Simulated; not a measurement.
# Run report: C$_{16}$H (charge +1), nudged elastic band (part 1 of 3)

- system: C$_{16}$H (defect cell, 17 atoms in the cell, total charge +1)
- method: DFT LDA, scalar-relativistic, plane waves, PAW, PAW set soft_1, no spin polarisation

It belongs to a series of runs on one base structure; here: band between the two ends. Figures and captions count atoms from 1; the log counts them from 0 in places.

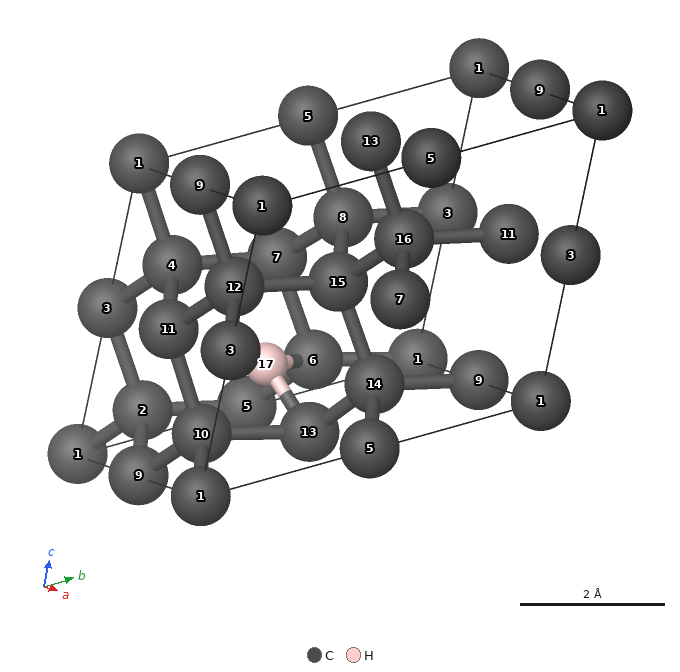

**Figure 1.** The structure as given in the input (ball-and-stick view of the cell of the calculation, seen slightly off an axis; atoms are numbered from 1 in the order of the input).

### Input file
```yaml
crystal:
  lattice:
    - [0.0, 3.57, 3.57]
    - [3.57, 0.0, 3.57]
    - [3.57, 3.57, 0.0]
  atoms:
    - { symbol: C, position: [0.00951485, -0.00091431, 0.00758075] }
    - { symbol: C, position: [0.13125664, 0.12318477, 0.13506145] }
    - { symbol: C, position: [0.00288358, -0.00146209, 0.50905139] }
    - { symbol: C, position: [0.12736397, 0.12153691, 0.63519304] }
    - { symbol: C, position: [0.00184499, 0.49873142, 0.00717689] }
    - { symbol: C, position: [0.10210019, 0.63471059, 0.13770738] }
    - { symbol: C, position: [-0.00810191, 0.49983217, 0.51864095] }
    - { symbol: C, position: [0.1258603, 0.62532769, 0.6333288] }
    - { symbol: C, position: [0.50608792, -0.00147882, 0.00651663] }
    - { symbol: C, position: [0.64003814, 0.113234, 0.13201054] }
    - { symbol: C, position: [0.5045786, -0.003326, 0.51030962] }
    - { symbol: C, position: [0.6290484, 0.12281634, 0.63330921] }
    - { symbol: C, position: [0.52984634, 0.49410422, -0.00284784] }
    - { symbol: C, position: [0.63010481, 0.62466936, 0.13310498] }
    - { symbol: C, position: [0.50069573, 0.49680217, 0.50865364] }
    - { symbol: C, position: [0.6224248, 0.62428183, 0.63277027] }
    - { symbol: H, position: [0.31592445, 0.40275654, 0.2292791] }
total_charge: 1
basis:
  ecutwfc: 420.0
kpoints:
  mp_grid: { grid: [3, 3, 3] }
hamiltonian:
  xc: lda
  pseudopotentials: { kind: paw, paw: { folder: soft_1 } }
scf:
  occupations: { method: fermi_dirac, width: 0.02 }
  lower_state_search: "off"
neb:
  images: 5
  f_tol: 0.03
  initial_path: idpp
  max_iterations: 70
  final_atoms:
    - { symbol: C, position: [0.00051477, -0.00516759, -0.00792984] }
    - { symbol: C, position: [0.13108185, 0.09562508, 0.12775175] }
    - { symbol: C, position: [0.00096707, 0.00266388, 0.49233875] }
    - { symbol: C, position: [0.12839183, 0.12436115, 0.61646492] }
    - { symbol: C, position: [-0.0094112, 0.52234393, -0.01218684] }
    - { symbol: C, position: [0.1265147, 0.62299797, 0.117972] }
    - { symbol: C, position: [-0.00011487, 0.49915179, 0.49176896] }
    - { symbol: C, position: [0.12550298, 0.6331939, 0.60625057] }
    - { symbol: C, position: [0.51186733, -0.01478045, -0.00700585] }
    - { symbol: C, position: [0.62667311, 0.11901046, 0.11852707] }
    - { symbol: C, position: [0.50241857, -0.00396367, 0.49172145] }
    - { symbol: C, position: [0.62861695, 0.12050672, 0.61467264] }
    - { symbol: C, position: [0.50202294, 0.49374847, -0.00998551] }
    - { symbol: C, position: [0.6260949, 0.61558391, 0.11739028] }
    - { symbol: C, position: [0.50382544, 0.49771617, 0.48973151] }
    - { symbol: C, position: [0.62668957, 0.62217389, 0.61600912] }
    - { symbol: H, position: [0.22186995, 0.30976992, 0.89291027] }
  order_check: true
```

Launched with:
```bash
dft run input.yaml --threads 1 --pin off --max-ram 3072MiB --backend cpu --events-out ev --progress --plain --runs-dir out
```

### What the program printed
```
Warning: neb: disabling space-group detection — the band's intermediate images generally break the endpoint symmetry, so no spatial operation reduces the k-mesh or symmetrises the density, except that a semilocal band can use its path's symmetry ahead of convergence; time reversal is kept, so that k and −k are solved as one point where they differ and the mesh holds both, and exact exchange and, on two spinor components, a DFT+U term hold to it where the run has them: on two components no moment then forms, and a state that bears one, which a typed moment (crystal.atoms[].spin; refused beside efield: under a hybrid functional) reaches, can lie lower, under hf by electronvolts; crystal.symmetry.detect: false (a key that needs symmetry detection or time reversal refuses this as the deck is read) with time_reversal: false beside it drops time reversal too
Warning: [file] the record states the generating functional pbe (its physics header spells it `PBE`), which answers neither for hamiltonian.xc's functional nor for the lda family's — results may be inconsistent (PPs are generated against a specific XC)
Warning: [file] the record states the generating functional pbe (its physics header spells it `PBE`), which answers neither for hamiltonian.xc's functional nor for the lda family's — results may be inconsistent (PPs are generated against a specific XC)
Warning: between the path's two end points as given, atom 16 moves 2.955 Å, but a periodic copy of its final position lies 2.271 Å from its initial position (atoms with a nearer copy: 1). The path is placed between the positions as given. If the final geometry was wrapped back into the cell, it goes the long way round and its barrier is wrong: give each position of final_atoms that was wrapped, be it another atom's, in the copy that is meant, in a crystal or on a slab the one nearest to the atom's initial position, of atoms alone in their cell the one beside the others as in crystal.atoms, all in one place with crystal.atoms. If the atom really moves that far, or all atoms stand shifted by as much, ignore this warning
Engine: dft, aarch64-unknown-linux-gnu
Pseudopotentials: kind: paw
Pseudopotential: C, paw, valence charge 4, recommended cutoff 420 eV (normal), [file]
Pseudopotential: H, paw, valence charge 1, recommended cutoff 420 eV (normal), [file]
Functional definition: SPW92
  exchange = slater_x
  correlation = pw_c
NEB image 0
Crystal: 17 atoms, lattice volume = 90.999 Å³
Basis set: ecut = 420 eV, 1807 PW (Γ)
Bands: 49, of which v1, the nominal top of the filled ones, is band 32 counted from 1 (31 counted from 0)
Symmetry: 1 space group operations
k-points: 14 of 27 (time reversal used)
Non-local potential: C, projectors of the file, l = 0: 2, l = 1: 2, l = 2: 1
Non-local potential: H, projectors of the file, l = 0: 2, l = 1: 1
PAW form: soft (Blöchl's): semilocal exchange-correlation on the pseudo side does not see the compensation charge
PAW frozen core: C, regenerated for the run's functional, and the local potential with it (the file was generated under x = pbe(κ = 0.804, μ = 0.2195149727645171), c = pbe(β = 0.06672455060314922))
PAW one-centre angular grid: C, 110 points (default); XC on 64 Gauss nodes
PAW one-centre angular grid: H, 110 points (default); XC on 64 Gauss nodes
Initial density: superposition of atomic densities (chi_scale 0.1, normalization cell, long waves kept (reshape's long-wave potential 0.04 eV rms))
Initial wavefunctions: pseudopotential atomic-orbital guess
Functional: x = slater, c = lda
SCF iter   1: F=—  HF=-3919.574559 eV  |F-HF|=—  |Δ(HF+E_count)|=         —  Δρ=1.45e-1  dr2=1.39e1  ethr=3.10e-3  ⟨swp⟩=5.9  Hψ=2915  notcnv=0  defer=73
preconditioner: auto → Resta (q_TF=auto, 2.573 Å⁻¹)  ε∞=4.3  [insulator: Δε(μ)=3.840 eV  Ē_g=17.104 eV  σ=0.020 eV  W_gap=1.00  n_scr=26 (ndim 8)  ℏωp=31.1 eV  f_vac=0.000  D(μ)=0.00/eV (n_scr^D=0)  ε∞_Penn≈4.3]
SCF iter   2: F=—  HF=-3915.307823 eV  |F-HF|=—  |Δ(HF+E_count)|=    4.27e0  Δρ=7.78e-2  dr2=4.11e0  ethr=3.10e-3  ⟨swp⟩=2.6  Hψ=1326  notcnv=0  defer=166
SCF iter   3: F=—  HF=-3913.519827 eV  |F-HF|=—  |Δ(HF+E_count)|=    1.79e0  Δρ=6.56e-3  dr2=1.70e-2  ethr=3.10e-3  ⟨swp⟩=3.0  Hψ=1076  notcnv=0  defer=166
SCF iter   4: F=—  HF=-3913.524161 eV  |F-HF|=—  |Δ(HF+E_count)|=   4.33e-3  Δρ=1.79e-3  dr2=2.42e-3  ethr=2.65e-5  ⟨swp⟩=3.1  Hψ=1269  notcnv=0  defer=166
SCF iter   5: F=—  HF=-3913.523764 eV  |F-HF|=—  |Δ(HF+E_count)|=   3.97e-4  Δρ=2.76e-4  dr2=4.46e-5  ethr=3.78e-6  ⟨swp⟩=2.0  Hψ=932  notcnv=0  defer=166
SCF iter   6: F=—  HF=-3913.523775 eV  |F-HF|=—  |Δ(HF+E_count)|=   1.07e-5  Δρ=6.51e-5  dr2=1.95e-6  ethr=6.97e-8  ⟨swp⟩=2.0  Hψ=986  notcnv=0  defer=166
SCF iter   7: F=—  HF=-3913.523775 eV  |F-HF|=—  |Δ(HF+E_count)|=   6.18e-8  Δρ=1.40e-5  dr2=1.35e-7  ethr=1.56e-10  ⟨swp⟩=5.0  Hψ=2147  notcnv=0
SCF iter   8: F=-3913.523775 eV  HF=-3913.523775 eV  |F-HF|=9.33e-10  |Δ(HF+E_count)|=   2.61e-8  Δρ=1.77e-6  dr2=2.56e-9  ethr=1.56e-10  ⟨swp⟩=4.0  Hψ=1844  notcnv=0
SCF 1 converged in 8 iterations: F = -3913.523775 eV  dr2 = 2.56e-9
  greatest PAW one-centre occupation: 0.646 electrons in one spin orbital (limit 2), on the C atom at site 5 (counted from 0), in its partial waves of l = 0
NSCF: frozen V_eff on 14 k-points
NEB image 6
SCF iter   1: F=—  HF=-3919.571452 eV  |F-HF|=—  |Δ(HF+E_count)|=         —  Δρ=1.45e-1  dr2=1.39e1  ethr=3.10e-3  ⟨swp⟩=5.8  Hψ=2857  notcnv=0  defer=74
preconditioner: auto → Resta (q_TF=auto, 2.573 Å⁻¹)  ε∞=4.3  [insulator: Δε(μ)=3.882 eV  Ē_g=17.103 eV  σ=0.020 eV  W_gap=1.00  n_scr=26 (ndim 8)  ℏωp=31.1 eV  f_vac=0.000  D(μ)=0.00/eV (n_scr^D=0)  ε∞_Penn≈4.3]
SCF iter   2: F=—  HF=-3915.306986 eV  |F-HF|=—  |Δ(HF+E_count)|=    4.26e0  Δρ=7.78e-2  dr2=4.11e0  ethr=3.10e-3  ⟨swp⟩=2.9  Hψ=1340  notcnv=0  defer=165
SCF iter   3: F=—  HF=-3913.519776 eV  |F-HF|=—  |Δ(HF+E_count)|=    1.79e0  Δρ=6.56e-3  dr2=1.69e-2  ethr=3.10e-3  ⟨swp⟩=3.0  Hψ=1078  notcnv=0  defer=165
SCF iter   4: F=—  HF=-3913.524116 eV  |F-HF|=—  |Δ(HF+E_count)|=   4.34e-3  Δρ=1.78e-3  dr2=2.39e-3  ethr=2.64e-5  ⟨swp⟩=3.0  Hψ=1267  notcnv=0  defer=166
SCF iter   5: F=—  HF=-3913.523727 eV  |F-HF|=—  |Δ(HF+E_count)|=   3.89e-4  Δρ=2.76e-4  dr2=4.52e-5  ethr=3.74e-6  ⟨swp⟩=2.0  Hψ=921  notcnv=0  defer=166
SCF iter   6: F=—  HF=-3913.523736 eV  |F-HF|=—  |Δ(HF+E_count)|=   9.86e-6  Δρ=6.54e-5  dr2=1.98e-6  ethr=7.07e-8  ⟨swp⟩=2.0  Hψ=976  notcnv=0  defer=166
SCF iter   7: F=—  HF=-3913.523736 eV  |F-HF|=—  |Δ(HF+E_count)|=   4.91e-8  Δρ=1.40e-5  dr2=1.33e-7  ethr=1.56e-10  ⟨swp⟩=5.0  Hψ=2147  notcnv=0
SCF iter   8: F=-3913.523736 eV  HF=-3913.523736 eV  |F-HF|=9.41e-10  |Δ(HF+E_count)|=   2.54e-8  Δρ=1.76e-6  dr2=2.56e-9  ethr=1.56e-10  ⟨swp⟩=4.0  Hψ=1844  notcnv=0
SCF 2 converged in 8 iterations: F = -3913.523736 eV  dr2 = 2.56e-9
  greatest PAW one-centre occupation: 0.646 electrons in one spin orbital (limit 2), on the C atom at site 4 (counted from 0), in its partial waves of l = 0
NSCF: frozen V_eff on 14 k-points
NEB end point (image 0): max|allowed force component| = 2.529e-2 eV/Å (the criterion of neb.relax_end_points is 1.000e-2)
NEB end point (image 6): max|allowed force component| = 1.369e-2 eV/Å (the criterion of neb.relax_end_points is 1.000e-2)
NEB image 1
SCF iter   1: F=—  HF=-3918.629039 eV  |F-HF|=—  |Δ(HF+E_count)|=         —  Δρ=1.46e-1  dr2=1.46e1  ethr=3.10e-3  ⟨swp⟩=5.7  Hψ=2851  notcnv=0  defer=67
preconditioner: auto → Resta (q_TF=auto, 2.573 Å⁻¹)  ε∞=4.4  [insulator: Δε(μ)=2.974 eV  Ē_g=16.935 eV  σ=0.020 eV  W_gap=1.00  n_scr=26 (ndim 8)  ℏωp=31.1 eV  f_vac=0.000  D(μ)=0.00/eV (n_scr^D=0)  ε∞_Penn≈4.4]
SCF iter   2: F=—  HF=-3914.137160 eV  |F-HF|=—  |Δ(HF+E_count)|=    4.49e0  Δρ=7.75e-2  dr2=4.11e0  ethr=3.10e-3  ⟨swp⟩=3.0  Hψ=1364  notcnv=0  defer=165
SCF iter   3: F=—  HF=-3912.361840 eV  |F-HF|=—  |Δ(HF+E_count)|=    1.78e0  Δρ=7.69e-3  dr2=3.11e-2  ethr=3.10e-3  ⟨swp⟩=3.0  Hψ=1094  notcnv=0  defer=165
SCF iter   4: F=—  HF=-3912.360844 eV  |F-HF|=—  |Δ(HF+E_count)|=   9.95e-4  Δρ=2.41e-3  dr2=3.37e-3  ethr=4.87e-5  ⟨swp⟩=2.4  Hψ=1166  notcnv=0  defer=165
[...]
  greatest PAW one-centre occupation: 0.655 electrons in one spin orbital (limit 2), on the C atom at site 15 (counted from 0), in its partial waves of l = 0
NEB image 2
preconditioner: auto → Resta (q_TF=auto, 2.573 Å⁻¹)  ε∞=4.4  [insulator: Δε(μ)=2.540 eV  Ē_g=16.831 eV  σ=0.020 eV  W_gap=1.00  n_scr=26 (ndim 8)  ℏωp=31.1 eV  f_vac=0.000  D(μ)=0.00/eV (n_scr^D=0)  ε∞_Penn≈4.4]
  greatest PAW one-centre occupation: 0.667 electrons in one spin orbital (limit 2), on the C atom at site 15 (counted from 0), in its partial waves of l = 0
NEB image 3
preconditioner: auto → Resta (q_TF=auto, 2.573 Å⁻¹)  ε∞=4.4  [insulator: Δε(μ)=3.216 eV  Ē_g=16.835 eV  σ=0.020 eV  W_gap=1.00  n_scr=26 (ndim 8)  ℏωp=31.1 eV  f_vac=0.000  D(μ)=0.00/eV (n_scr^D=0)  ε∞_Penn≈4.4]
  greatest PAW one-centre occupation: 0.663 electrons in one spin orbital (limit 2), on the C atom at site 2 (counted from 0), in its partial waves of l = 0
NEB image 4
preconditioner: auto → Resta (q_TF=auto, 2.573 Å⁻¹)  ε∞=4.4  [insulator: Δε(μ)=3.026 eV  Ē_g=16.869 eV  σ=0.020 eV  W_gap=1.00  n_scr=26 (ndim 8)  ℏωp=31.1 eV  f_vac=0.000  D(μ)=0.00/eV (n_scr^D=0)  ε∞_Penn≈4.4]
  greatest PAW one-centre occupation: 0.667 electrons in one spin orbital (limit 2), on the C atom at site 2 (counted from 0), in its partial waves of l = 0
NEB image 5
preconditioner: auto → Resta (q_TF=auto, 2.573 Å⁻¹)  ε∞=4.4  [insulator: Δε(μ)=3.073 eV  Ē_g=16.943 eV  σ=0.020 eV  W_gap=1.00  n_scr=26 (ndim 8)  ℏωp=31.1 eV  f_vac=0.000  D(μ)=0.00/eV (n_scr^D=0)  ε∞_Penn≈4.4]
  greatest PAW one-centre occupation: 0.655 electrons in one spin orbital (limit 2), on the C atom at site 2 (counted from 0), in its partial waves of l = 0
NEB iter   1: max|band force component| = 5.956e0 eV/Å  barrier→ = 2.6692 eV  barrier← = 2.6691 eV  Δτ_max = 0.0883 Å  (56 SCF iters)
NEB image 1
Initial density: handed on by an earlier stage of this run
Initial wavefunctions: those handed on with the density
preconditioner: auto → Resta (q_TF=auto, 2.573 Å⁻¹)  ε∞=4.5  [insulator: Δε(μ)=1.391 eV  Ē_g=16.756 eV  σ=0.020 eV  W_gap=1.00  n_scr=26 (ndim 8)  ℏωp=31.1 eV  f_vac=0.000  D(μ)=0.00/eV (n_scr^D=0)  ε∞_Penn≈4.5]
  greatest PAW one-centre occupation: 0.644 electrons in one spin orbital (limit 2), on the C atom at site 15 (counted from 0), in its partial waves of l = 0
NEB image 2
preconditioner: auto → Resta (q_TF=auto, 2.573 Å⁻¹)  ε∞=4.5  [insulator: Δε(μ)=0.683 eV  Ē_g=16.690 eV  σ=0.020 eV  W_gap=1.00  n_scr=26 (ndim 8)  ℏωp=31.1 eV  f_vac=0.000  D(μ)=0.00/eV (n_scr^D=0)  ε∞_Penn≈4.5]
  greatest PAW one-centre occupation: 0.647 electrons in one spin orbital (limit 2), on the C atom at site 15 (counted from 0), in its partial waves of l = 0
NEB image 3
preconditioner: auto → Resta (q_TF=auto, 2.573 Å⁻¹)  ε∞=4.5  [insulator: Δε(μ)=1.827 eV  Ē_g=16.714 eV  σ=0.020 eV  W_gap=1.00  n_scr=26 (ndim 8)  ℏωp=31.1 eV  f_vac=0.000  D(μ)=0.00/eV (n_scr^D=0)  ε∞_Penn≈4.5]
  greatest PAW one-centre occupation: 0.647 electrons in one spin orbital (limit 2), on the C atom at site 2 (counted from 0), in its partial waves of l = 0
NEB image 4
preconditioner: auto → Resta (q_TF=auto, 2.573 Å⁻¹)  ε∞=4.5  [insulator: Δε(μ)=1.389 eV  Ē_g=16.730 eV  σ=0.020 eV  W_gap=1.00  n_scr=26 (ndim 8)  ℏωp=31.1 eV  f_vac=0.000  D(μ)=0.00/eV (n_scr^D=0)  ε∞_Penn≈4.5]
  greatest PAW one-centre occupation: 0.648 electrons in one spin orbital (limit 2), on the C atom at site 2 (counted from 0), in its partial waves of l = 0
NEB image 5
preconditioner: auto → Resta (q_TF=auto, 2.573 Å⁻¹)  ε∞=4.5  [insulator: Δε(μ)=1.407 eV  Ē_g=16.759 eV  σ=0.020 eV  W_gap=1.00  n_scr=26 (ndim 8)  ℏωp=31.1 eV  f_vac=0.000  D(μ)=0.00/eV (n_scr^D=0)  ε∞_Penn≈4.5]
  greatest PAW one-centre occupation: 0.644 electrons in one spin orbital (limit 2), on the C atom at site 2 (counted from 0), in its partial waves of l = 0
NEB iter   2: max|band force component| = 2.628e0 eV/Å  barrier→ = 0.9126 eV  barrier← = 0.9125 eV  Δτ_max = 0.1015 Å  (33 SCF iters)
[... from here on the SCF iterations and repeated set-up lines of each step are left out, up to the last step ...]
NEB image 1
NEB image 2
NEB image 3
NEB image 4
NEB image 5
NEB iter   3: max|band force component| = 8.297e-1 eV/Å  barrier→ = 0.4517 eV  barrier← = 0.4517 eV  Δτ_max = 0.1379 Å  (33 SCF iters)
NEB image 1
NEB image 2
NEB image 3
NEB image 4
NEB image 5
NEB iter   4: max|band force component| = 1.548e0 eV/Å  barrier→ = 0.3477 eV  barrier← = 0.3477 eV  Δτ_max = 0.0694 Å  (30 SCF iters)
NEB image 1
NEB image 2
NEB image 3
NEB image 4
NEB image 5
NEB iter   5: max|band force component| = 6.620e-1 eV/Å  barrier→ = 0.2208 eV  barrier← = 0.2208 eV  Δτ_max = 0.1384 Å  (30 SCF iters)
NEB image 1
NEB image 2
NEB image 3
NEB image 4
NEB image 5
NEB iter   6: max|band force component| = 8.586e-1 eV/Å  barrier→ = 0.0856 eV  barrier← = 0.0856 eV  Δτ_max = 0.0683 Å  (28 SCF iters)
NEB image 1
NEB image 2
NEB image 3
NEB image 4
NEB image 5
NEB iter   7: max|band force component| = 5.444e-1 eV/Å  barrier→ = 0.0402 eV  barrier← = 0.0401 eV  Δτ_max = 0.0680 Å  (28 SCF iters)
NEB image 1
NEB image 2
NEB image 3
NEB image 4
NEB image 5
NEB iter   8: max|band force component| = 2.213e-1 eV/Å  barrier→ = 0.0293 eV  barrier← = 0.0293 eV  CI = image 5  Δτ_max = 0.1080 Å  (28 SCF iters)
NEB image 1
NEB image 2
NEB image 3
NEB image 4
NEB image 5
```

Timing: the LDA path search behind this (17 atoms in its input) took 27 min (wall time) on one thread of Arm Neoverse V2, with a peak memory of 0.45 GiB. The host was shared, so the time is rough. The program was a development build.
